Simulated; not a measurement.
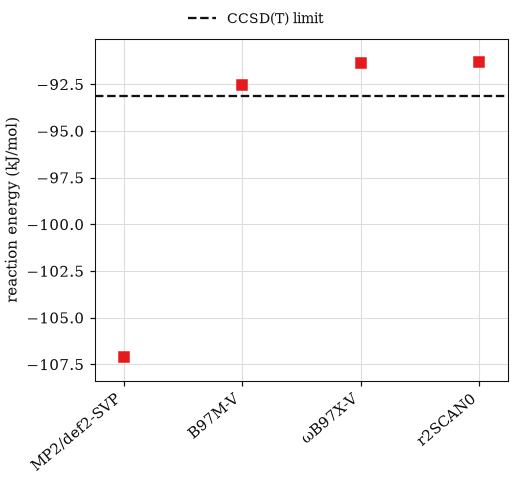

Electronic reaction energy of CH₇AlSeSi ([CH3][AlH][SiH2][SeH]) + AlNH₄ ([NH2][AlH2]) → CH₇Al₂N ([CH3][AlH][NH][AlH2]) + SiH₄Se ([SiH3][SeH]) (SMILES in brackets) at several levels (functionals in def2-TZVPP unless a basis is named), isolated molecules at PBE0-D4 triple-zeta geometries, minima by their frequencies, no zero-point or thermal terms. The line is frozen-core CCSD(T) at the basis limit (MP2 extrapolated from triple and quadruple zeta, plus CCSD(T) less MP2 in a smaller set). No dispersion term is added to r2SCAN0. The distance of MP2/def2-SVP to the limit includes basis error.

**What do zero-point energy and temperature add?**

Zero-point change −3.8 kJ/mol; at 298.15 K and 1 bar the CCSD(T) limit plus thermal terms gives an enthalpy of reaction of −99.1 and a free energy of −93.3 kJ/mol (harmonic PBE0-D4 modes, ideal gas).

**Give the values.**

```csv
level,kJ/mol,less CCSD(T) limit
MP2/def2-SVP,−107.1,−14.0
B97M-V,−92.6,0.6
ωB97X-V,−91.4,1.8
r2SCAN0,−91.3,1.8
CCSD(T) limit,−93.1,0.0
```

Known limits of this run: no scalar relativity up to krypton; outer-core shells are correlated without core-valence functions, which makes the correlated values less sure; one conformer of each flexible molecule.
